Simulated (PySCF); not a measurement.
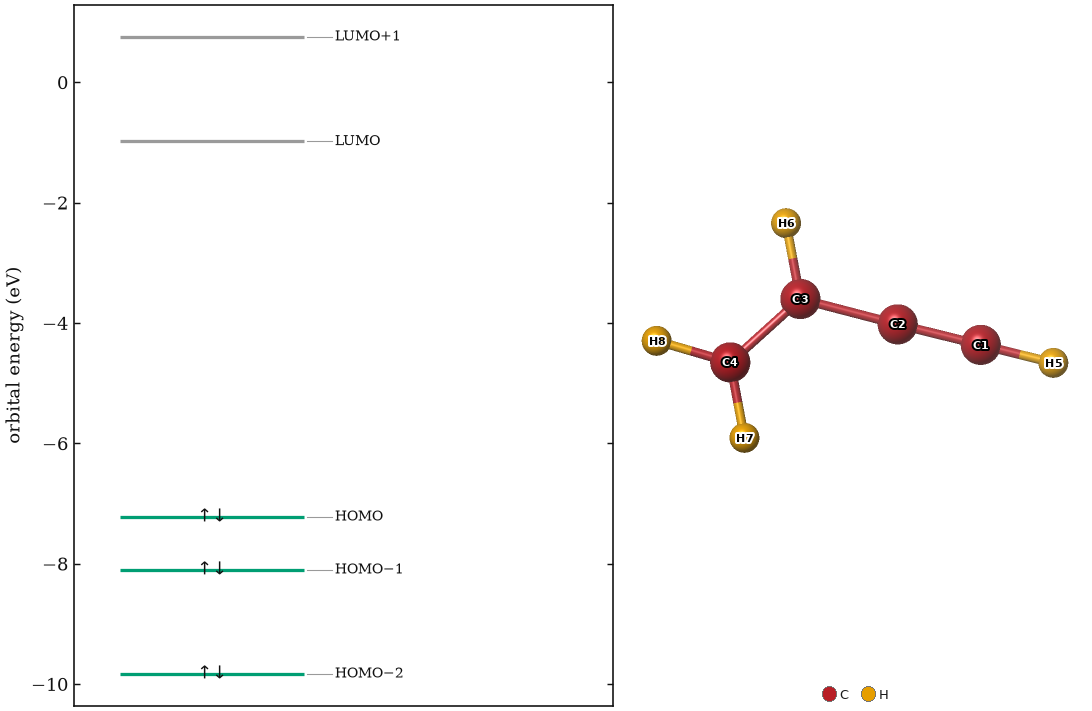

C₄H₄ (1-buten-3-yne), SMILES C#CC=C. Kohn-Sham orbital energies near the frontier, PBE0/def2-SVPD in PySCF 2.14.0, at a GFN2-xTB geometry (no frequency check), isolated molecule; empty levels in grey, levels within 0.03 eV side by side.

Where do the frontier orbitals lie?

Answer. HOMO at −7.22 eV, LUMO at −0.98 eV, 6.24 eV apart.

On which atoms do HOMO and LUMO mostly sit?

Answer. HOMO: C1 27 %, C4 24 %, C2 22 %. LUMO: C4 32 %, C3 24 %, C1 16 % (Löwdin shares).

Known limits of this run: the tight-binding geometry is rougher than a DFT one and adds to the error; empty levels above zero depend strongly on the basis.

The TDDFT PBE0/def2-SVPD run behind this (8 atoms in its input) took 18 s of wall time on one thread (processor not recorded).
